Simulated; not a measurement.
This input was run:

```
crystal:
  lattice:
    - [6.9276777668, 0.0, 0.0]
    - [-3.4638388834, 5.9995449353, 0.0]
    - [0.0, 0.0, 23.4846378155]
  atoms:
    - { symbol: "Y", position: [0.6666666667, 0.3333333333, 0.3339427389] }
    - { symbol: Pb, position: [0.1715825204, 0.8284174796, 0.3156866019] }
    - { symbol: Pb, position: [0.6568349592, 0.8284174796, 0.3156866019] }
    - { symbol: Pb, position: [0.1715825204, 0.3431650408, 0.3156866019] }
    - { symbol: "Y", position: [0.3333333333, 0.6666666667, 0.445957014] }
    - { symbol: Pb, position: [0.837924206, 0.162075794, 0.4384170852] }
    - { symbol: Pb, position: [0.3241515881, 0.162075794, 0.4384170852] }
    - { symbol: Pb, position: [0.837924206, 0.6758484119, 0.4384170852] }
    - { symbol: "Y", position: [0.0, 0.0, 0.5540429803] }
    - { symbol: Pb, position: [0.4954091506, 0.5045908494, 0.5615829263] }
    - { symbol: Pb, position: [0.0091816987, 0.5045908494, 0.5615829263] }
    - { symbol: Pb, position: [0.4954091506, -0.0091816987, 0.5615829263] }
    - { symbol: "Y", position: [0.6666666667, 0.3333333333, 0.6660572459] }
    - { symbol: Pb, position: [0.1617508082, 0.8382491918, 0.6843133935] }
    - { symbol: Pb, position: [0.6764983835, 0.8382491918, 0.6843133935] }
    - { symbol: Pb, position: [0.1617508082, 0.3235016165, 0.6843133935] }
basis:
  ecutwfc: 420
kpoints:
  mp_grid: { grid: [6, 6, 1] }
  band_path:
    path:
      - [0.5, 0, 0]
      - [0, 0, 0]
      - [0.3333333333333, 0.3333333333333, 0]
      - [0.5, 0, 0]
    npoints: 12
hamiltonian:
  xc: pbe
scf:
  occupations: { method: gaussian, width: 0.1 }
  n_extra_bands: 38
output:
  forces: true
  eigenvalues: true
  populations: true
  fatbands: true
efield:
  axis: 3
  dipole_correction: true
  ramp_width: 0.04
```

Launched with:
```bash
dft run input.yaml --threads 4 --pin off --max-ram 10240MiB --backend cpu --events-out ev --progress --plain --runs-dir out
```

What does the potential across the slab give for the work function?

The work function is 3.71 eV, the same on both faces. The two vacuum levels agree, so the slab has no net dipole along its normal. The outermost atoms are 8.7 Å apart, which leaves 14.8 Å of vacuum in a cell 23.5 Å high.

Spin-orbit coupling is left out, which matters for Pb.

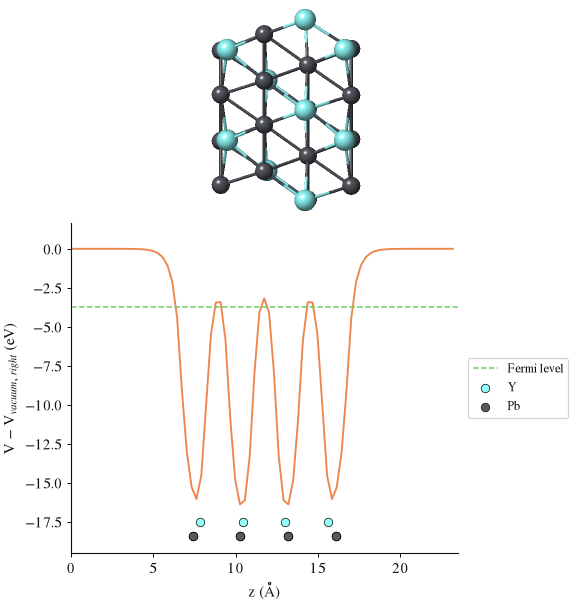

Plane-averaged electrostatic potential energy of an electron across the slab; circles at the bottom mark the heights of the atoms. The structure is drawn too.

Cost: the PBE single point behind this (16 atoms in its input) took 7.1 min of wall time on 4 threads of Arm Neoverse V1, with a peak memory of 5.1 GiB. The host was shared, and the program was a development build.
